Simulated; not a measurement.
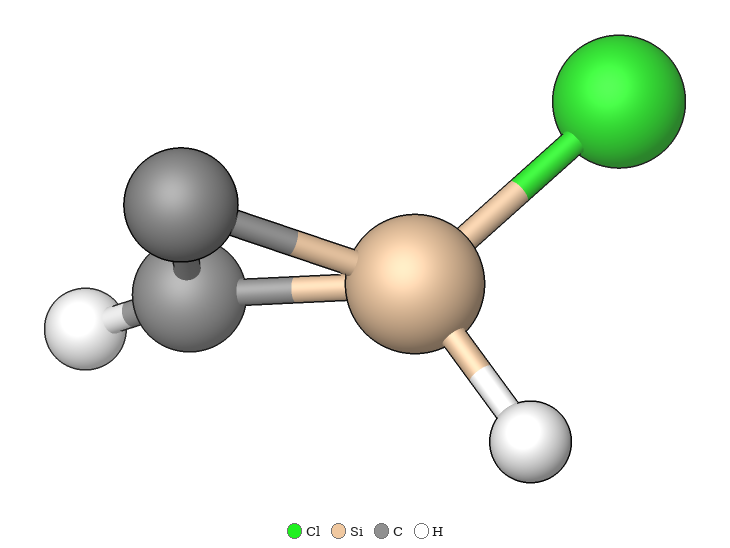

The species has charge −1 and is a spin singlet. The computed structure is the end point of a PBE0-D4/def2-TZVPD optimisation. No frequency run is at hand to confirm it as a minimum.

Draw it as a skeletal formula.

SMILES: Cl[Si@H]1[C-]=C1

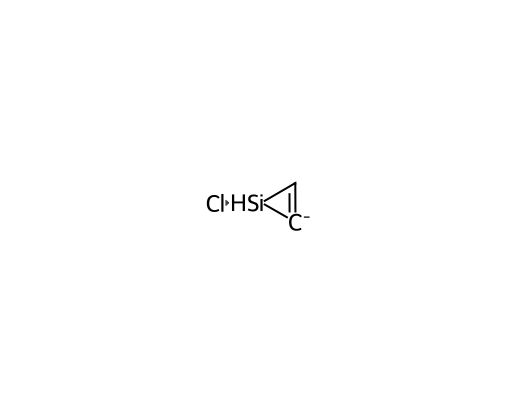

Cost: a run of the PBE0-D4/def2-TZVPD relaxation behind this (6 atoms in its input) took 94 s of wall time on 2 threads of Intel Xeon Platinum 8175M. The host was shared, and the program was a development build.
